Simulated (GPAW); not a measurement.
# Rh chain with two B atoms in line: current against bias, fitted and tested on a withheld row

System: Rh chain with two B atoms in line, 16 Rh and 2 B in the cell. Cell as run: a = 9.000, b = 9.000, c = 39.857 Å, angles 90.0, 90.0, 90.0°, 18 atoms. From the study “A Rh chain with two B atoms in line: relaxation, then transmission at several levels”.

Method: GPAW LCAO, PAW setups; relaxation of the junction within the symmetry of its start, lead ends held; GPAW LCAO, PAW setups; Landauer transmission from Green's functions with principal layers (ASE), zero bias (GPAW 26.7.0). Settings shared by all rows: DZP basis, PBE, grid spacing 0.2 Å, smearing width 0.1 eV, energies (-2, 2, 0.025) eV, broadening 0.0001 eV, 1×1×2 SCF mesh, 10 k-points along the leads, period 11.5 Å, temperature 300 K. The leads kept an estimated spacing and the cell its length, so the junction may be under some tension or compression. The geometry comes from the orbital basis, which tends to overbind, and kept the symmetry of the start, so a structure of lower symmetry may lie lower. The run had no spin polarisation, so a magnetic state, which chains and small molecules with open shells often have, wasn't tested. The currents use the zero-bias T(E) throughout, which holds only while the bias is small against the distance to the nearest feature.

Current through one cell, from the zero-bias transmission. not self-consistent under bias; the bias window is split evenly.

Results; the value marked ? is withheld:

| bias (V) | current (μA) |
| --- | --- |
| 0.1 | 12.4 |
| 0.2 | 24.7 |
| 0.5 | ? |
| 1 | 114.1 |
| 1.5 | 161.6 |
| 2 | 201.9 |

Q: Choose a law, fit it, and give the withheld current (bias = 0.5 V).

**Law.** With a transmission fixed at zero bias and a window split evenly, the current is odd in the bias: the first term is the conductance and the next ones follow the change of the transmission across the window. In symbols, I = c1 V + c3 V³ + c5 V⁵, with current in μA.

**Fit.** Least squares on 5 rows gives c1 = 121.085, c3 = -7.2053 and c5 = 0.54378.

| bias (V) | computed | fit | computed − fit |
| --- | --- | --- | --- |
| 0.1 | 12.4 | 12.10 | 0.30 |
| 0.2 | 24.7 | 24.16 | 0.54 |
| 1 | 114.1 | 114.42 | -0.32 |
| 1.5 | 161.6 | 161.44 | 0.16 |
| 2 | 201.9 | 201.93 | -0.03 |

In this fit the linear term is a conductance of 1.56 G₀ (G₀ = 77.48 μS).

**Prediction.** At bias = 0.5 V the law predicts 59.66 μA. The computed value is 60.4 μA, 0.74 above the prediction (1.2 % of it). The row lies between fitted rows, so this is an interpolation. The miss is 2.3 times the rms residual of the fit, 0.32.

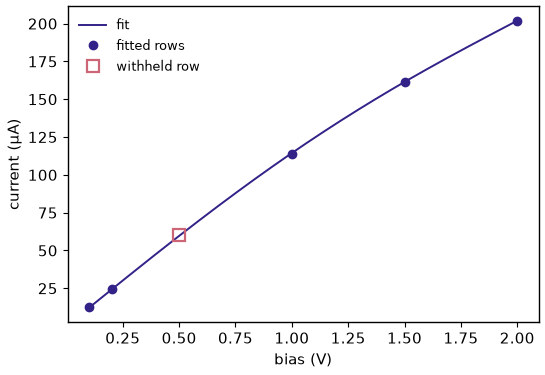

The rows, the fitted law and the withheld row.

Cost of the run (GPAW, transmission, PBE, LCAO, BRh8, 18 atoms, k-mesh 1×1×2, basis dzp, transverse mesh 1×1): 3.8 min of wall time on 1 thread of Arm Neoverse V2, shared host.

[Hosts, paths, dates, database ids (printed as entryN), source tags and the programs' standing remarks are cut or masked in the printed files.]
